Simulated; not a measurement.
# Electrostatic potential of 2H-MoSe₂ under Hf₂CF₂ MXene

2H-MoSe₂ under Hf₂CF₂ MXene between vacuum on both sides (PBE-D4, 18 × 18 k-points in the plane). The curve is the electrostatic potential energy of an electron, averaged over planes parallel to the surface; zero is the Fermi level.

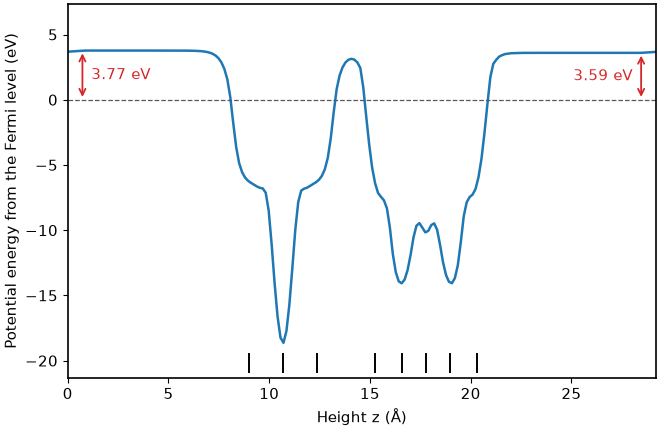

Away from the layers the potential is flat, and its height above the Fermi level is the work function: 3.59 eV on the upper face and 3.77 eV on the lower one. The difference of 0.18 eV is the step that the slab's dipole makes between its two sides. The ticks at the foot mark the eight atomic layers, 11.3 Å from the first to the last. Near the atoms the curve depends on how their cores are smoothed; only its flat parts count here. Both sheets share one cell in the plane, so at least one of them is strained.

Unless a measurement is named, the values are calculated.

Measured cost: 1.7 min on 4 threads of Arm Neoverse N1, shared host (SCF, bands and DOS, PBE-D4, Hf2MoCSe2F2, 8 atoms, k-mesh 18×18×1, cutoff 420 eV).
